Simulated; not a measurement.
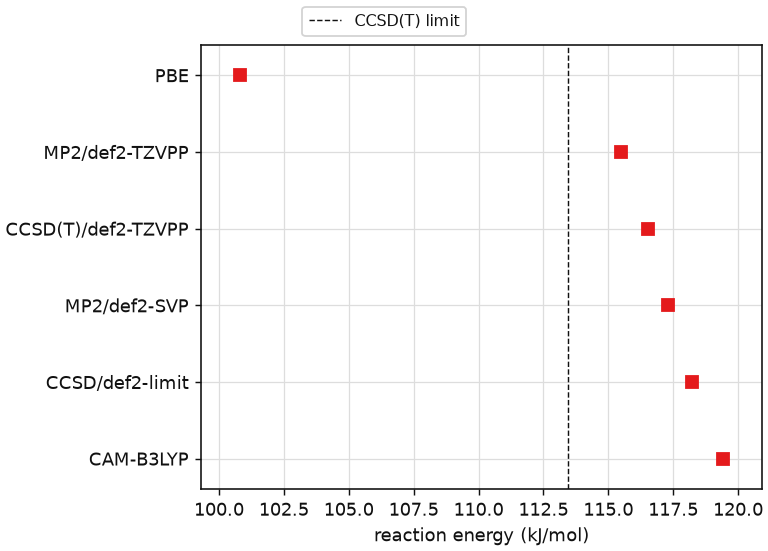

Electronic reaction energy of SiH₂O₂ (O[Si]O) [singlet] + InH₂Br ([Br][InH2]) → SiHOBr (O[Si]Br) [singlet] + InH₃O ([OH][InH2]) (SMILES in brackets) at several levels (functionals in def2-TZVPP unless a basis is named), isolated molecules at PBE0-D4 triple-zeta geometries, minima by their frequencies, no zero-point or thermal terms. The line is frozen-core CCSD(T) at the basis limit (MP2 extrapolated from triple and quadruple zeta, plus CCSD(T) less MP2 in a smaller set). The distance of MP2/def2-TZVPP, CCSD(T)/def2-TZVPP and MP2/def2-SVP to the limit includes basis error. Core potentials past Kr.

> What range do the values span, the line included?

From 100.8 kJ/mol (PBE) to 119.4 kJ/mol (CAM-B3LYP).

> Give the values.

```csv
level,kJ/mol,less CCSD(T) limit
PBE,100.8,−12.6
MP2/def2-TZVPP,115.5,2.0
CCSD(T)/def2-TZVPP,116.5,3.1
MP2/def2-SVP,117.3,3.9
CCSD/def2-limit,118.2,4.8
CAM-B3LYP,119.4,6.0
CCSD(T) limit,113.4,0.0
```

Known limits of this run: no scalar relativity up to krypton; outer-core shells are correlated without core-valence functions, which makes the correlated values less sure; spin-orbit coupling is left out, and with In it can shift these values.
